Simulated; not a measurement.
# Nb3As2: one candidate of a structure search, part 3 of 4

Where does this trial cell of Nb3As2 go when cell and atoms are let free?

DFT PBE, scalar-relativistic, plane waves, PAW.

### Step 4. Spin check on a coarse mesh

Contents of input.yaml:

```yaml
crystal:
  lattice:
    - [4.7576523193, 0.0, 0.0]
    - [0.0, 4.7576523193, 0.0]
    - [0.0, 0.0, 4.7576523193]
  atoms:
    - { symbol: Nb, position: [0.0, 0.5, 0.5], spin: 1.0 }
    - { symbol: Nb, position: [0.5, 0.0, 0.5], spin: 1.0 }
    - { symbol: Nb, position: [0.5, 0.5, 0.0], spin: 1.0 }
    - { symbol: As, position: [0.5, 0.5, 0.5] }
    - { symbol: As, position: [0.0, 0.0, 0.0] }
basis:
  ecutwfc: 420
kpoints:
  mp_grid: { grid: [4, 4, 4] }
hamiltonian:
  xc: pbe
scf:
  occupations: { method: gaussian, width: 0.1 }
  lower_state_search: "off"
output:
  forces: true
  stress: true
  eigenvalues: true
  populations: true
magnetization:
  spin_polarized: true
```

The run is started by

```sh
> dft run input.yaml --threads 1 --pin off --max-ram 2560MiB --backend cpu --events-out ev --progress --plain --runs-dir out
```

Log (excerpt; [...] marks lines left out):

```text
[...]
SCF converged after 16 iterations
Magnetization: 0.5250 μB (34.7625 up, 34.2375 down)
Absolute magnetization: 0.5375 μB (∫|ρ↑−ρ↓|, with the PAW one-centre terms)
Spin contamination: 0.0024 ħ² per cell (⟨S²⟩ above its minimum at these occupations)
[...]
       -0.000000       0.029201       0.000000
        0.000000       0.000000       0.029201
  P = ⅓ Tr σ = 0.0292 GPa (0.292 kbar)
--- Band table (eV; the first three rows and the last of 20) ---
[...]
--- Löwdin populations: 5 sites ---
  site symbol       q [e]    m [muB]
     0     Nb     12.8274     0.1755
     1     Nb     12.8274     0.1755
     2     Nb     12.8274     0.1755
     3     As     14.9610    -0.0006
     4     As     15.2530    -0.0095
  spilling = 0.004402 (of n_electrons = 69.000000)
```

Wall time 6.8 s (1 thread of Intel Xeon Platinum 8375C at 2.90GHz (Ice Lake), shared host); peak memory 0.48 GiB.

By site:

```
atom  moment in the atom's sphere (μB)  Löwdin electrons
 Nb1                              0.09             12.83
 Nb2                              0.09             12.83
 Nb3                              0.09             12.83
 As4                              0.00             14.96
 As5                              0.00             15.25
```

The Löwdin counts miss 0.30 of the 69 electrons, which the atomic orbitals do not span, so they are no charges.

The same cell is solved with trial moments on Nb. The largest site moment that stays is 0.09 μB and the cell's total 0.53 μB. The workflow keeps spin only above 0.25 μB on a site, so the next run goes without spin, although a moment survived, so a magnetic state may lie a little lower.

### Step 5. Final relaxation

The end of the coarse run is made exact in the group found at a tolerance of 0.06 Å and reduced to its primitive cell.

Contents of input.yaml:

```yaml
crystal:
  lattice:
    - [4.7576523193, 0.0, 0.0]
    - [0.0, 4.7576523193, 0.0]
    - [0.0, 0.0, 4.7576523193]
  atoms:
    - { symbol: Nb, position: [0.0, 0.5, 0.5] }
    - { symbol: Nb, position: [0.5, 0.0, 0.5] }
    - { symbol: Nb, position: [0.5, 0.5, 0.0] }
    - { symbol: As, position: [0.5, 0.5, 0.5] }
    - { symbol: As, position: [0.0, 0.0, 0.0] }
basis:
  ecutwfc: 420
kpoints:
  mp_grid: { grid: [8, 8, 8] }
hamiltonian:
  xc: pbe
scf:
  occupations: { method: gaussian, width: 0.1 }
output:
  forces: true
  stress: true
  eigenvalues: true
  write_density: true
  write_potential: true
  elf: true
  volumetric_format: npy
relax:
  adjacent_minimum: "off"
  f_tol: 0.01
  max_steps: 80
  cell: { stress_tol: 0.05 }
```

The run is started by

```sh
> dft run input.yaml --threads 1 --pin off --max-ram 2560MiB --backend cpu --events-out ev --progress --plain --runs-dir out
```

Log:

```text
Warning: RAYON_NUM_THREADS=1 ignored (pool sized by the plan → 1); use --threads N
Engine: dft, x86_64-unknown-linux-gnu
Pseudopotentials: kind: paw
Pseudopotential: Nb, paw, valence charge 13, recommended cutoff 420 eV (normal), Nb.paw
Pseudopotential: As, paw, valence charge 15, recommended cutoff 420 eV (normal), As.paw
Functional definition: PBE
  parameter kappa = 0.804
  parameter beta = 0.06672455060314922
  exchange = pbe_x(kappa = kappa, mu = beta*pi^2/3)
  correlation = pbe_c(beta = beta)
Crystal: 5 atoms, lattice volume = 107.691 Å³
Basis set: ecut = 420 eV, 2103 PW (Γ), exchange–correlation on 64×64×64 points (8 copies of the dense FFT grid, shifted against one another)
Bands: 42, of which v1, the nominal top of the filled ones, is band 35 counted from 1 (34 counted from 0)
Symmetry: 48 space group operations
Space group: Pm-3m (ITA 221), of the structure as read, at distance tolerance 4.8e-5 Å
k-points: 35 of 512
Non-local potential: Nb, projectors of the file, l = 0: 3, l = 1: 2, l = 2: 2, l = 3: 1
Non-local potential: As, projectors of the file, l = 0: 2, l = 1: 2, l = 2: 3, l = 3: 1
PAW form: soft (Blöchl's): semilocal exchange-correlation on the pseudo side does not see the compensation charge
PAW one-centre angular grid: Nb, 590 points (default); XC on 64 Gauss nodes
PAW one-centre angular grid: As, 590 points (default); XC on 64 Gauss nodes
Initial density: superposition of atomic densities (neutral atoms: chi_scale 0, normalization atom), corrected by the library's trained network
Initial wavefunctions: pseudopotential atomic-orbital guess
Functional: x = pbe(κ = 0.804, μ = 0.2195149727645171), c = pbe(β = 0.06672455060314922)
SCF iter   1: F=—  HF=-23365.285730 eV  |F-HF|=—  |Δ(HF+E_count)|=         —  Δρ=6.57e-3  dr2=3.42e-2  ethr=1.77e-3  ⟨swp⟩=5.5  Hψ=5696  notcnv=0
preconditioner: auto → Kerker (q_TF=auto, 2.533 Å⁻¹)  [metal: Δε(μ)=0.021 eV  Ē_g=5.201 eV  σ=0.100 eV  W_gap=0.12  n_scr=26 (ndim 8)  ℏωp=17.9 eV  f_vac=0.000  D(μ)=5.29/eV (n_scr^D=56)]
SCF iter   2: F=—  HF=-23365.282693 eV  |F-HF|=—  |Δ(HF+E_count)|=   3.04e-3  Δρ=3.71e-3  dr2=1.16e-2  ethr=4.96e-5  ⟨swp⟩=1.1  Hψ=1766  notcnv=0  defer=1
SCF iter   3: F=—  HF=-23365.282094 eV  |F-HF|=—  |Δ(HF+E_count)|=   5.99e-4  Δρ=5.89e-4  dr2=4.51e-4  ethr=1.69e-5  ⟨swp⟩=2.1  Hψ=1780  notcnv=0  defer=1
SCF iter   4: F=—  HF=-23365.282076 eV  |F-HF|=—  |Δ(HF+E_count)|=   1.74e-5  Δρ=2.20e-4  dr2=6.49e-5  ethr=6.53e-7  ⟨swp⟩=2.0  Hψ=2512  notcnv=0  defer=1
SCF iter   5: F=—  HF=-23365.282202 eV  |F-HF|=—  |Δ(HF+E_count)|=   1.25e-4  Δρ=9.26e-5  dr2=1.17e-5  ethr=9.41e-8  ⟨swp⟩=2.0  Hψ=2444  notcnv=0  defer=1
SCF iter   6: F=—  HF=-23365.282201 eV  |F-HF|=—  |Δ(HF+E_count)|=   5.41e-7  Δρ=2.59e-5  dr2=5.97e-7  ethr=1.70e-8  ⟨swp⟩=2.0  Hψ=1836  notcnv=0  defer=1
SCF iter   7: F=-23365.282201 eV  HF=-23365.282202 eV  |F-HF|=6.62e-8  |Δ(HF+E_count)|=   1.94e-7  Δρ=6.89e-6  dr2=5.43e-8  ethr=1.45e-10  ⟨swp⟩=12.2  Hψ=9356  notcnv=0
SCF 1 converged in 7 iterations: F = -23365.282201 eV  dr2 = 5.43e-8
relax step   1: F+E_penalty+E_count = -23365.28220148 eV  Δ(F+E_penalty+E_count) = +0.000e0 eV  max|allowed force component| = 1.661e-28 eV/Å  Δτ_max = 0.0000 Å  P = -0.419 GPa  Ω = 107.691 Å³  (7 SCF iters, dr2 threshold 1.00e-7 eV, accepted)
Crystal: 5 atoms, lattice volume = 107.142 Å³
Initial density: handed on by an earlier stage of this run
Initial wavefunctions: those handed on with the density
iter 1 solved again at ethr=9.04e-7 eV; its pass at ethr=3.10e-3 eV (dr2=6.24e-4 eV) is discarded
SCF iter   1: F=—  HF=-23365.282716 eV  |F-HF|=—  |Δ(HF+E_count)|=         —  Δρ=4.17e-4  dr2=6.01e-4  ethr=9.04e-7  ⟨swp⟩=2.3  Hψ=5952  notcnv=0
preconditioner: auto → Kerker (q_TF=auto, 2.535 Å⁻¹)  [metal: Δε(μ)=0.034 eV  Ē_g=5.224 eV  σ=0.100 eV  W_gap=0.19  n_scr=26 (ndim 8)  ℏωp=17.9 eV  f_vac=0.000  D(μ)=5.15/eV (n_scr^D=32)]
SCF iter   2: F=—  HF=-23365.282631 eV  |F-HF|=—  |Δ(HF+E_count)|=   8.49e-5  Δρ=2.46e-4  dr2=2.24e-4  ethr=8.71e-7  ⟨swp⟩=1.1  Hψ=1477  notcnv=0
SCF iter   3: F=—  HF=-23365.282738 eV  |F-HF|=—  |Δ(HF+E_count)|=   1.07e-4  Δρ=7.54e-5  dr2=2.05e-5  ethr=3.25e-7  ⟨swp⟩=2.0  Hψ=2375  notcnv=0
SCF iter   4: F=—  HF=-23365.282728 eV  |F-HF|=—  |Δ(HF+E_count)|=   9.11e-6  Δρ=3.81e-5  dr2=1.77e-6  ethr=2.98e-8  ⟨swp⟩=2.0  Hψ=2565  notcnv=0
iter 5 did not close the SCF: its close was put off for the readings that it lacked (scf_convergence_deferred on its scf_iter line)
SCF iter   5: F=-23365.282728 eV  HF=-23365.282728 eV  |F-HF|=6.39e-8  |Δ(HF+E_count)|=   3.96e-7  Δρ=8.34e-6  dr2=1.01e-7  ethr=2.56e-9  ⟨swp⟩=2.0  Hψ=1918  notcnv=0
SCF iter   6: F=-23365.282728 eV  HF=-23365.282728 eV  |F-HF|=1.97e-9  |Δ(HF+E_count)|=   1.96e-8  Δρ=2.21e-6  dr2=7.82e-9  ethr=1.47e-10  ⟨swp⟩=5.8  Hψ=8334  notcnv=0
SCF 2 converged in 6 iterations: F = -23365.282728 eV  dr2 = 7.82e-9
relax step   2: F+E_penalty+E_count = -23365.28272805 eV  Δ(F+E_penalty+E_count) = -5.266e-4 eV  max|allowed force component| = 1.035e-28 eV/Å  Δτ_max = 0.0000 Å  P = +0.160 GPa  Ω = 107.142 Å³  energy of the carried Pulay correction = +7.779e-5 eV  (6 SCF iters, dr2 threshold 4.39e-7 eV, accepted)
Crystal: 5 atoms, lattice volume = 107.292 Å³
iter 1 solved again at ethr=6.92e-8 eV; its pass at ethr=3.10e-3 eV (dr2=4.77e-5 eV) is discarded
SCF iter   1: F=—  HF=-23365.282636 eV  |F-HF|=—  |Δ(HF+E_count)|=         —  Δρ=1.16e-4  dr2=4.55e-5  ethr=6.92e-8  ⟨swp⟩=2.3  Hψ=5954  notcnv=0
preconditioner: auto → Kerker (q_TF=auto, 2.535 Å⁻¹)  [metal: Δε(μ)=0.041 eV  Ē_g=5.216 eV  σ=0.100 eV  W_gap=0.23  n_scr=26 (ndim 8)  ℏωp=17.9 eV  f_vac=0.000  D(μ)=5.19/eV (n_scr^D=56)]
SCF iter   2: F=—  HF=-23365.282786 eV  |F-HF|=—  |Δ(HF+E_count)|=   1.50e-4  Δρ=6.81e-5  dr2=1.68e-5  ethr=6.60e-8  ⟨swp⟩=1.2  Hψ=1480  notcnv=0
SCF iter   3: F=—  HF=-23365.282782 eV  |F-HF|=—  |Δ(HF+E_count)|=   3.60e-6  Δρ=2.08e-5  dr2=1.55e-6  ethr=2.44e-8  ⟨swp⟩=2.0  Hψ=2386  notcnv=0
SCF iter   4: F=—  HF=-23365.282781 eV  |F-HF|=—  |Δ(HF+E_count)|=   6.81e-7  Δρ=1.04e-5  dr2=1.36e-7  ethr=2.25e-9  ⟨swp⟩=2.0  Hψ=2561  notcnv=0
iter 5 did not close the SCF: its close was put off for the readings that it lacked (scf_convergence_deferred on its scf_iter line)
SCF iter   5: F=-23365.282781 eV  HF=-23365.282781 eV  |F-HF|=5.38e-9  |Δ(HF+E_count)|=   3.11e-8  Δρ=2.41e-6  dr2=8.27e-9  ethr=1.97e-10  ⟨swp⟩=2.0  Hψ=1918  notcnv=0
SCF iter   6: F=-23365.282781 eV  HF=-23365.282781 eV  |F-HF|=1.31e-10  |Δ(HF+E_count)|=   1.62e-9  Δρ=6.65e-7  dr2=6.54e-10  ethr=1.20e-11  ⟨swp⟩=5.1  Hψ=7985  notcnv=0
SCF 3 converged in 6 iterations: F = -23365.282781 eV  dr2 = 6.54e-10
relax step   3: F+E_penalty+E_count = -23365.28278132 eV  Δ(F+E_penalty+E_count) = -5.327e-5 eV  max|allowed force component| = 2.419e-29 eV/Å  Δτ_max = 0.0000 Å  P = -0.001 GPa  Ω = 107.292 Å³  energy of the carried Pulay correction = +5.638e-5 eV  (6 SCF iters, dr2 threshold 6.36e-8 eV, accepted)
Initial wavefunctions: pseudopotential atomic-orbital guess (no wavefunctions were taken with the density)
iter 1 solved again at ethr=2.15e-8 eV; its pass at ethr=3.10e-3 eV (dr2=1.49e-5 eV) is discarded
SCF iter   1: F=—  HF=-23365.282569 eV  |F-HF|=—  |Δ(HF+E_count)|=         —  Δρ=4.66e-6  dr2=4.66e-9  ethr=2.15e-8  ⟨swp⟩=3.6  Hψ=9600  notcnv=0
preconditioner: auto → Kerker (q_TF=auto, 2.535 Å⁻¹)  [metal: Δε(μ)=0.040 eV  Ē_g=5.217 eV  σ=0.100 eV  W_gap=0.22  n_scr=26 (ndim 8)  ℏωp=17.9 eV  f_vac=0.000  D(μ)=5.19/eV (n_scr^D=56)]
SCF iter   2: F=—  HF=-23365.282726 eV  |F-HF|=—  |Δ(HF+E_count)|=   1.56e-4  Δρ=2.42e-6  dr2=1.63e-9  ethr=6.75e-12  ⟨swp⟩=3.0  Hψ=3132  notcnv=0
SCF iter   3: F=—  HF=-23365.282726 eV  |F-HF|=—  |Δ(HF+E_count)|=  8.84e-10  Δρ=7.78e-7  dr2=3.14e-10  ethr=2.36e-12  ⟨swp⟩=3.0  Hψ=2743  notcnv=0
iter 4 did not close the SCF: its close was put off for the readings that it lacked (scf_convergence_deferred on its scf_iter line)
SCF iter   4: F=-23365.282726 eV  HF=-23365.282726 eV  |F-HF|=1.82e-11  |Δ(HF+E_count)|=  4.00e-11  Δρ=1.35e-7  dr2=3.19e-11  ethr=1.00e-12  ⟨swp⟩=1.2  Hψ=1555  notcnv=0
iter 5 did not close the SCF: its close was put off for the readings that it lacked (scf_convergence_deferred on its scf_iter line)
SCF iter   5: F=-23365.282726 eV  HF=-23365.282726 eV  |F-HF|=3.64e-12  |Δ(HF+E_count)|=  3.64e-12  Δρ=5.54e-8  dr2=6.56e-12  ethr=1.00e-12  ⟨swp⟩=1.0  Hψ=1470  notcnv=0
iter 6 did not close the SCF: its close was put off for the readings that it lacked (scf_convergence_deferred on its scf_iter line)
SCF iter   6: F=-23365.282726 eV  HF=-23365.282726 eV  |F-HF|=0.00e0  |Δ(HF+E_count)|=  3.64e-12  Δρ=2.19e-8  dr2=5.43e-13  ethr=1.00e-12  ⟨swp⟩=1.0  Hψ=1470  notcnv=0
iter 7 did not close the SCF: its close was put off for the readings that it lacked (scf_convergence_deferred on its scf_iter line)
SCF iter   7: F=-23365.282726 eV  HF=-23365.282726 eV  |F-HF|=7.28e-12  |Δ(HF+E_count)|=    0.00e0  Δρ=5.27e-9  dr2=2.93e-14  ethr=1.00e-12  ⟨swp⟩=1.0  Hψ=1470  notcnv=0
SCF iter   8: F=-23365.282726 eV  HF=-23365.282726 eV  |F-HF|=7.28e-12  |Δ(HF+E_count)|=    0.00e0  Δρ=1.47e-9  dr2=1.73e-15  ethr=1.00e-12  ⟨swp⟩=3.1  Hψ=4726  notcnv=0
SCF 4 converged in 8 iterations: F = -23365.282726 eV  dr2 = 1.73e-15
relax step   4: F+E_penalty+E_count = -23365.28272556 eV  Δ(F+E_penalty+E_count) = +5.576e-5 eV  max|allowed force component| = 2.115e-29 eV/Å  Δτ_max = 0.0000 Å  P = -0.001 GPa  Ω = 107.292 Å³  stress off target by 9.88e-4 GPa  SCF on the basis re-selected at this cell (its energy is not comparable with the rows above)  (8 SCF iters)
basis re-selected at this cell: Δ(F+E_penalty+E_count) = +5.576e-5 eV, ΔP = -0.000 GPa vs the last step (what re-selecting the basis moved, of the pressure what is left beyond the Pulay correction that the steps carried, after the strain that the cell walked since its last selection, with what the two solves' SCF thresholds leave and, on support functions, any second-order correction that the steps lacked; it is no measure of the basis error at this ecutwfc). This SCF's stress stands 9.88e-4 GPa from its target on what of the cell is left free (relax.cell.stress_tol is 5.00e-2 GPa) and its largest allowed force component is 2.12e-29 eV/Å (relax.f_tol is 1.00e-2 eV/Å): within both
SCF converged after 8 iterations
Free energy (F): -23365.282726 eV
Harris-Foulkes:  -23365.282726 eV  (|F-HF|=7.28e-12)
Internal energy: -23365.256784 eV  (E = F + TS)
E sigma→0 (E₀):  -23365.269755 eV
Entropy (-TS):   -0.025942 eV (-5.188 meV/atom)
Fermi energy:    13.153193 eV
--- Per-component energies (eV) ---
  E_band       = -798.709542
  E_kinetic    = 1384.614794
  E_local      = -6327.075524  (includes V_loc(G=0)·N_el)
  E_nonlocal   = -977.583002
  E_hartree    = 2886.330739
  E_xc         = -680.956471
  E_vxc        = -792.019134  (∫ρ·V_xc dr)
  E_paw        = -12891.905879  (= ΣΔE_a)
  E_vpaw       = 140.691810  (= ΣTr[D̂ρ^β])
  E_aug_tail   = 0.000035  (compensation charges beyond the density's cutoff)
  E_ewald      = -6758.681476
  E_smearing   = -0.025942  (= −TS)
  E_closure    = 0.000000  (closes the sum)
  Σ components = -23365.282726   (vs F -23365.282726, Δ=0.00e0)
--- Forces (eV/Å), atoms counted from 1 ---
  atom   1  Nb    -0.00000000    -0.00000000    -0.00000000
  atom   2  Nb     0.00000000     0.00000000     0.00000000
  atom   3  Nb     0.00000000     0.00000000     0.00000000
  atom   4  As    -0.00000000     0.00000000    -0.00000000
  atom   5  As    -0.00000000     0.00000000    -0.00000000
  max |Σ_I F_I| component: 2.04e-29 eV/Å
--- Stress (GPa, compression-positive) ---
       -0.000988       0.000000      -0.000000
        0.000000      -0.000988       0.000000
       -0.000000       0.000000      -0.000988
  P = ⅓ Tr σ = -0.0010 GPa (-0.010 kbar)
--- Band table (eV; the first three rows and the last of 35) ---
  k-point 0: bands = ["-42.0616", "-42.0130", "-42.0130", "-22.8243", "-22.8243", "-22.8243", "-22.8233", "-22.8233", "-22.3910", "-22.3910", "-22.3282", "-22.3282", "-22.3282", "-18.3384", "-18.3384", "-18.3384", "-18.0691", "-18.0691", "-18.0691", "-18.0195", "-18.0195", "-18.0195", "0.0157", "2.5556", "10.4577", "10.4577", "10.4577", "10.7001", "10.7001", "10.7001", "11.2777", "11.2777", "12.2558", "12.6771", "12.6771", "12.6771", "13.8289", "13.8289", "13.9645", "13.9645", "13.9645", "15.8199"]
  k-point 1: bands = ["-42.0599", "-42.0145", "-42.0130", "-22.8243", "-22.8243", "-22.8243", "-22.8234", "-22.8233", "-22.3992", "-22.3910", "-22.3286", "-22.3286", "-22.3282", "-18.3331", "-18.3331", "-18.3229", "-18.0705", "-18.0705", "-18.0696", "-18.0279", "-18.0230", "-18.0230", "0.1134", "2.5821", "9.8847", "10.3422", "10.3422", "10.6633", "10.6633", "10.7345", "11.1266", "11.3941", "11.7630", "12.7764", "12.7764", "13.0650", "13.8371", "13.8839", "14.1772", "14.1772", "14.6218", "15.6647"]
  k-point 2: bands = ["-42.0552", "-42.0186", "-42.0130", "-22.8243", "-22.8243", "-22.8243", "-22.8234", "-22.8233", "-22.4189", "-22.3910", "-22.3294", "-22.3294", "-22.3282", "-18.3194", "-18.3194", "-18.2814", "-18.0751", "-18.0751", "-18.0706", "-18.0523", "-18.0307", "-18.0307", "0.3699", "2.6425", "9.0007", "10.0259", "10.1298", "10.1298", "10.5490", "10.5490", "10.8237", "11.7217", "12.0610", "12.9992", "12.9992", "13.5410", "13.6868", "13.8565", "14.7108", "14.7108", "15.2272", "15.6617"]
  k-point 34: bands = ["-42.0275", "-42.0275", "-42.0275", "-22.8243", "-22.8243", "-22.8243", "-22.8232", "-22.8232", "-22.4710", "-22.4710", "-22.3330", "-22.3330", "-22.3330", "-18.6072", "-18.1942", "-18.1942", "-18.1942", "-17.9824", "-17.9824", "-17.9824", "-17.9779", "-17.9779", "2.5875", "2.8262", "6.9892", "6.9892", "6.9892", "10.4562", "10.4562", "10.4562", "12.5426", "12.5426", "12.5426", "12.7612", "12.7612", "12.7612", "13.0903", "14.5486", "14.5486", "15.6816", "15.6816", "15.6816"]
--- Relaxed structure (3 steps of the walk, 3 accepted, 1 SCFs on fresh bases) ---
  F+E_penalty+E_count = -23365.28272556 eV   max|allowed force component| = 2.115e-29 eV/Å   (the final SCF, on the basis selected at the relaxed cell)
  cell:  # Å, volume = 107.2924 Å³
    - [4.751779593140942, 6.82100188637146e-35, -1.1234591342258874e-34]
    - [1.3240768367662246e-34, 4.751779593140942, -8.024708101613482e-36]
    - [-1.1234591342258874e-34, -8.024708101613482e-36, 4.751779593140942]
  atoms:
    - { symbol: Nb, position: [1.3999568016591385e-34, 0.5, 0.5] }
    - { symbol: Nb, position: [0.5, 1.0120169650225435e-36, 0.5] }
    - { symbol: Nb, position: [0.5, 0.5, -1.1132186615671355e-35] }
    - { symbol: As, position: [0.5, 0.5, 0.5] }
    - { symbol: As, position: [-6.072101790348667e-35, 4.655278039262849e-35, 6.746779767062395e-37] }
```

Wall time 27 s (1 thread of Intel Xeon Platinum 8375C at 2.90GHz (Ice Lake), shared host); peak memory 0.51 GiB.

The steps of the relaxation:

```
step  energy from step 1 (eV/cell)  largest force component (eV/Å)  pressure (GPa)  volume (Å³)
   1                        0.0000                          0.0000           -0.42       107.69
   2                       -0.0005                          0.0000            0.16       107.14
   3                       -0.0006                          0.0000            0.00       107.29
   4                       -0.0005                          0.0000            0.00       107.29
```

Step 1 is the start. Step 4 repeats the geometry before it on a plane-wave basis chosen anew for that cell, so its energy need not be comparable with the rows above.

|  | before | after | change |
| --- | --- | --- | --- |
| a (Å) | 4.758 | 4.752 | -0.1 % |
| b (Å) | 4.758 | 4.752 | -0.1 % |
| c (Å) | 4.758 | 4.752 | -0.1 % |
| volume (Å³/atom) | 21.54 | 21.46 | -0.4 % |
| shortest distance (Å) | 2.379 | 2.376 | -0.1 % |
| space group (0.01 Å) | Pm-3m | Pm-3m | same |

The run keeps the 48 symmetry operations of the start, so it could not have lowered the symmetry.

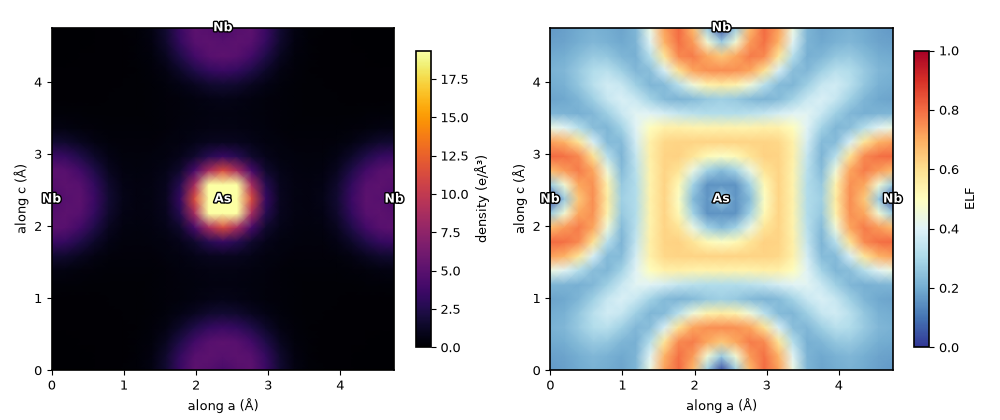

Density (left) and ELF (right) in a lattice plane of the grid's cell (edges 4.75 and 4.75 Å, at 0.500 of the third edge), which holds Nb and As. Only atoms in the plane are labelled; the density scale stops at 19.36 e/Å³. Both are smooth fields of the valence electrons: close to the nuclei they are not physical.

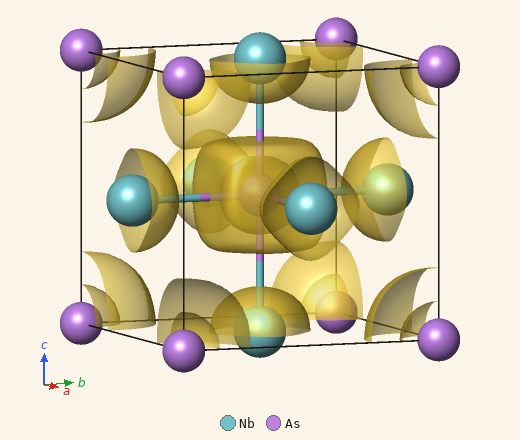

Surface of ELF = 0.57, drawn in one cell.

Outside the cores ELF peaks at 0.65 in the shell around As, 0.9 Å from As; 0.63 beside As, off the lines to its neighbours, 1.0 Å from As.

[end of part 3 of 4]
